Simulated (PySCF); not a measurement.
**C4H4OS (SMILES C#CC(=S)CO) at MP2/aug-pc-1**

Aim: the vertical ionisation energy of C4H4OS at MP2/aug-pc-1, from 2 runs. The job is set up through a Python script.

The results are computed with PySCF 2.14.0.

**1. The structure to begin with**

C4H4OS: 10 atoms, total charge 0, spin state singlet. SMILES: `C#CC(=S)CO`. The shape is that of a GFN2-xTB optimisation. This is one conformer, not always the lowest.

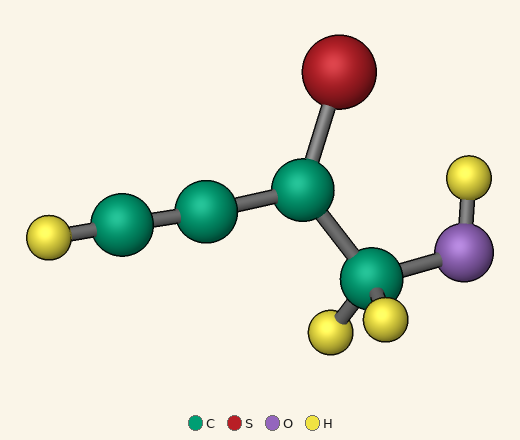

Viewed from a chosen angle; carbon teal, sulfur red, oxygen purple, hydrogen yellow.

**2. The energy at MP2/aug-pc-1**

input.py reads:

```python
from pyscf import gto, mp

mol = gto.M(
    atom='''
C      4.430009    -1.984005     0.052837
C      2.346813    -1.136273     0.403532
C     -0.063740    -0.199177     0.961984
S     -1.202603    -0.329077     3.836749
C     -1.543698     0.950117    -1.167133
O     -3.963776     1.724470    -0.511360
H      6.244298    -2.712966    -0.283402
H     -1.664849    -0.433957    -2.715593
H     -0.447808     2.572371    -1.891427
H     -4.134664     1.548498     1.313832
''',
    basis='aug-pc-1',
    verbose=3,
    unit='bohr',
    spin=0,
    max_memory=1860,
    charge=0,
)

mf = mol.RHF()
mf.conv_tol = 1e-10
mf.kernel()
if not mf.converged:
    mf = mf.newton().run(mf.mo_coeff, mf.mo_occ)

pt = mp.MP2(mf, frozen=10).run()
energy = pt.e_tot
print('E = %.10f Eh' % energy)
```

Command:

```bash
OMP_NUM_THREADS=1 python input.py
```

Output:

```text
converged SCF energy = -626.036337044966
E(RMP2) = -626.907080470389  E_corr = -0.870743425422547
E(SCS-RMP2) = -626.882616149461  E_corr = -0.846279104494172
E = -626.9070804704 Eh
```

Run time: 13 s. Hardware: 1 thread of AMD EPYC 9R45 (Zen 5), shared host; peak memory 1.4 GiB.

**3. The doublet cation at the same level**

geometry.xyz reads:

```xyz
10

C      2.344260    -1.049890     0.027960
C      1.241880    -0.601290     0.213540
C     -0.033730    -0.105400     0.509060
S     -0.636390    -0.174140     2.030320
C     -0.816890     0.502780    -0.617620
O     -2.097540     0.912550    -0.270600
H      3.304340    -1.435640    -0.149970
H     -0.881000    -0.229640    -1.437030
H     -0.236970     1.361240    -1.000900
H     -2.187970     0.819430     0.695250
```

job.py reads:

```python
from pyscf import gto, mp

mol = gto.M(
    atom='geometry.xyz',
    basis='aug-pc-1',
    verbose=4,
    charge=1,
    spin=1,
    max_memory=1860,
)

mf = mol.UHF()
mf.conv_tol = 1e-10
mf.kernel()
if not mf.converged:
    mf = mf.newton().run(mf.mo_coeff, mf.mo_occ)

pt = mp.MP2(mf, frozen=10).run()
e_final = pt.e_tot
print('Final energy', e_final)
```

Command:

```bash
OMP_NUM_THREADS=1 python job.py
```

Output:

```text
PySCF version 2.14.0

[INPUT] num. atoms = 10
[INPUT] num. electrons = 51
[INPUT] charge = 1
[INPUT] spin (= nelec alpha-beta = 2S) = 1
[INPUT] symmetry False subgroup None
[INPUT] Mole.unit = angstrom
[INPUT] Symbol           X                Y                Z      unit          X                Y                Z       unit  Magmom
[INPUT]  1 C      2.344260000000  -1.049890000000   0.027960000000 AA    4.430009364773  -1.984004560920   0.052836742443 Bohr   0.0
[INPUT]  2 C      1.241880000000  -0.601290000000   0.213540000000 AA    2.346813079575  -1.136273421440   0.403532116640 Bohr   0.0
[INPUT]  3 C     -0.033730000000  -0.105400000000   0.509060000000 AA   -0.063740462182  -0.199177133529   0.961983980971 Bohr   0.0
[INPUT]  4 S     -0.636390000000  -0.174140000000   2.030320000000 AA   -1.202602808412  -0.329076907332   3.836748745227 Bohr   0.0
[INPUT]  5 C     -0.816890000000   0.502780000000  -0.617620000000 AA   -1.543698373896   0.950116500909  -1.167132649054 Bohr   0.0
[INPUT]  6 O     -2.097540000000   0.912550000000  -0.270600000000 AA   -3.963776135320   1.724469574972  -0.511359889307 Bohr   0.0
[INPUT]  7 H      3.304340000000  -1.435640000000  -0.149970000000 AA    6.244297622445  -2.712966413471  -0.283402226901 Bohr   0.0
[INPUT]  8 H     -0.881000000000  -0.229640000000  -1.437030000000 AA   -1.664848715742  -0.433956707245  -2.715593132784 Bohr   0.0
[INPUT]  9 H     -0.236970000000   1.361240000000  -1.000900000000 AA   -0.447808399738   2.572370789803  -1.891426878077 Bohr   0.0
[INPUT] 10 H     -2.187970000000   0.819430000000   0.695250000000 AA   -4.134664068765   1.548498278252   1.313832088104 Bohr   0.0

nuclear repulsion = 252.816629627233
number of shells = 26
number of NR pGTOs = 258
number of NR cGTOs = 178
basis = aug-pc-1
ecp = {}

[... 115 lines left out ...]
[... the frontier-level lines of each cycle are left out ...]
cycle= 25 E= -625.736561758566  delta_E= -1.11e-08  |g|= 2.37e-05  |ddm|= 0.000621
cycle= 26 E= -625.736561761871  delta_E= -3.3e-09  |g|= 1.35e-05  |ddm|= 0.000346
cycle= 27 E= -625.736561763712  delta_E= -1.84e-09  |g|= 8.26e-06  |ddm|= 0.000281
cycle= 28 E= -625.73656176461  delta_E= -8.98e-10  |g|= 5.44e-06  |ddm|= 0.000214
cycle= 29 E= -625.736561765063  delta_E= -4.53e-10  |g|= 3.39e-06  |ddm|= 0.000163
cycle= 30 E= -625.73656176529  delta_E= -2.27e-10  |g|= 2.17e-06  |ddm|= 0.000136
cycle= 31 E= -625.736561765377  delta_E= -8.75e-11  |g|= 1.37e-06  |ddm|= 0.000108
Extra cycle  E= -625.73656176538  delta_E= -2.39e-12  |g|= 1.17e-06  |ddm|= 6.07e-06
converged SCF energy = -625.73656176538  <S^2> = 0.89349252  2S+1 = 2.1386842

******** <class 'pyscf.mp.ump2.UMP2'> ********
nocc = (np.int64(16), np.int64(15)), nmo = (168, 168)
frozen orbitals 10
E(UMP2) = -626.557209698133  E_corr = -0.820647932752982
E(SCS-UMP2) = -626.535290574242  E_corr = -0.79872880886213
E_corr(same-spin) = -0.214671588970902
E_corr(oppo-spin) = -0.60597634378208
Final energy -626.5572096981329
```

It took 51 s on 1 thread of AMD EPYC 9R45 (Zen 5), shared host; peak memory 2.1 GiB.

**4. Summary of results**

Level: MP2/aug-pc-1, 10 core orbitals frozen.

| quantity | value |
| --- | --- |
| singlet C4H4OS: total energy | -626.90708 Eh |
| singlet C4H4OS: dipole moment (Hartree–Fock density) | 3.15 D |
| singlet C4H4OS: HOMO energy (Hartree–Fock orbitals) | -10.08 eV |
| singlet C4H4OS: LUMO energy (Hartree–Fock orbitals) | 0.21 eV |
| singlet C4H4OS: HOMO–LUMO gap (Hartree–Fock orbitals) | 10.29 eV |
| singlet C4H4OS: correlation energy (10 core orbitals frozen) | -870.7 mEh |
| doublet cation: total energy | -626.55721 Eh |
| doublet cation: HOMO energy (Hartree–Fock orbitals) (highest over α and β) | -16.54 eV |
| doublet cation: LUMO energy (Hartree–Fock orbitals) (lowest over α and β) | -6.53 eV |
| doublet cation: correlation energy (10 core orbitals frozen) | -820.6 mEh |
| doublet cation: ⟨S²⟩ of the reference determinant | 0.893 |
| vertical ionisation energy (to the doublet cation) | 9.520 eV |

Removing an electron at fixed nuclei costs 9.52 eV (919 kJ/mol). Mulliken charges (singlet C4H4OS) of the mean-field density run from -1.12 on O6 to +0.84 on C5; in a basis this large or diffuse they mean little. ⟨S²⟩ (doublet cation) is 0.89 where a pure doublet has 0.75: the reference is spin-contaminated.
